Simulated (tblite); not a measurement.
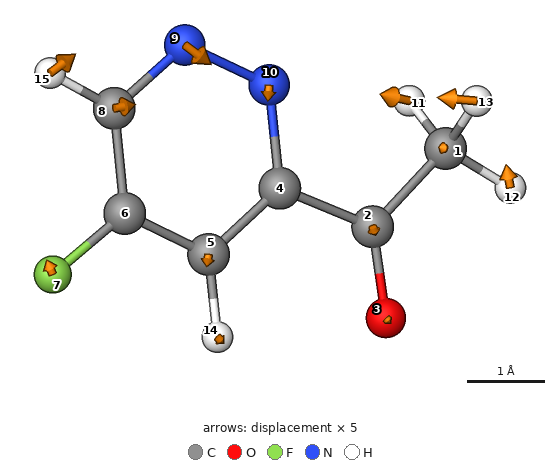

A relaxation of C6H5FN2O. The starting structure is drawn; orange arrows show the displacements, magnified 5 times. The two geometries are superimposed by the best rigid fit.

A ball-and-stick model, seen at a tilt.

Method: GFN2-xTB geometry optimisation, gas phase (tblite 0.8.0). 

**What did the optimiser do to the structure, and how much energy did it gain?**

After 31 geometry steps the energy has fallen by 0.277 eV. The largest move after the best rigid fit is that of H13, 0.11 Å. Largest moves by element: H 0.11 Å, N 0.10 Å, C 0.07 Å, F 0.04 Å, O 0.02 Å. Some distances before and after: N9–N10 1.373 → 1.293 Å, C4–N10 1.364 → 1.325 Å, C4–C5 1.370 → 1.401 Å, C8–N9 1.347 → 1.319 Å. Among the angles between lasting bonds that change: H11–C1–H13 110.4° → 107.1°, C6–C5–H14 120.2° → 123.3°, H12–C1–H13 107.4° → 110.4°.
